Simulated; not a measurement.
## 1T-PbF2 bilayer, AA: gap against displacement field D/eps0, fitted and tested on a withheld row

System: 1T-PbF2 bilayer, AA, 4 F and 2 Pb in the cell. Cell as run: a = 3.959, b = 3.959, c = 43.666 Å, angles 90.0, 90.0, 120.0°, 6 atoms. From the study “The 1T-PbF2 bilayer (AA) between two gates”.

Method: plane-wave DFT, PBE-D3(BJ), built-in PAW; response to a displacement field between two gates. The program's warnings: xc potential rough in thin density. Spin-orbit coupling is left out, which matters for the bands of elements this heavy.

The smaller of the gaps on the path and on the k-mesh, counted as 0 under 0.03 eV.

Results; the value marked ? is withheld:

```tsv
displacement field D/eps0 (V/nm)	gap (eV)
0	3.0744
0.54285	?
1.0857	3.0038
2.1714	2.8918
4.3428	2.6223
```

Q: Choose a law, fit it, and give the withheld gap (displacement field D/eps0 = 0.54285 V/nm).

**Law.** A field shifts band edges to first order where they sit on different layers and to second order through mixing, so the gap is fitted as a parabola in the field. In symbols, E_g = c0 + c1 D + c2 D², with gap in eV.

**Fit.** Least squares on 4 rows gives c0 = 3.07655, c1 = -0.061447 and c2 = -0.009974.

```tsv
displacement field D/eps0 (V/nm)	computed	fit	computed − fit
0	3.0744	3.07655	-0.00215
1.0857	3.0038	2.99808	0.00572
2.1714	2.8918	2.89610	-0.00430
4.3428	2.6223	2.62159	0.00071
```

The linear term is -0.0614 eV per V/nm and the quadratic one -0.00997 eV per (V/nm)².

**Prediction.** At displacement field D/eps0 = 0.54285 V/nm the law predicts 3.04025 eV. The computed value is 3.0500 eV, 0.00975 above the prediction (0.3 % of it). The row lies between fitted rows, so this is an interpolation.

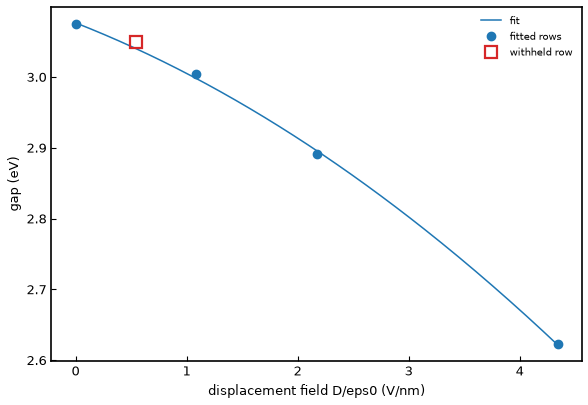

The rows, the fitted law and the withheld row.

Wall times in the study that this comes from, which may hold more runs than are used here (PBE-D3(BJ), PbF2, 6 atoms, k-mesh 30×30×1, cutoff 420 eV), all on 4 threads of Intel Xeon Platinum 8488C (Sapphire Rapids), shared host:

| run | runs | wall time |
| --- | --- | --- |
| SCF, bands and DOS | 3 | 50 to 62 s each |
| SCF and bands | 2 | 60 to 62 s each |

[Logs are printed without paths, hosts, clocks, repeated set-up lines and the standing remarks that a program may print on its own settings, such as how far it seeks lower states.]

[Hosts, paths, dates, database ids (printed as entryN), source tags and the programs' standing remarks are cut or masked in the printed files.]

[Maps of the electrostatic potential energy from the program leave out the sawtooth potential of an applied field or a dipole correction, so their vacuum need not be flat; planar profiles and work functions include it.]
